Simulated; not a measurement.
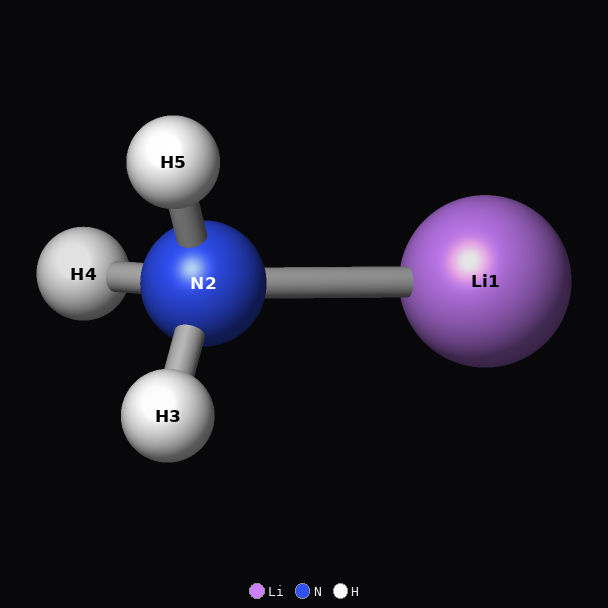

The atoms are numbered. State: charge +1, singlet. The computed structure is the end point of a PBE-D4/def2-SVP optimisation. No frequency run is at hand to confirm it as a minimum.

Estimate the angles Li1–N2–H3, H3–N2–H4.

| angle | degrees |
| --- | --- |
| Li1–N2–H3 | 114.7 |
| H3–N2–H4 | 103.8 |

The run behind this (5 atoms in its input) took 8.5 s of wall time on 2 threads of Arm Neoverse V2. The host was shared, so the time is rough. The program was a development build.
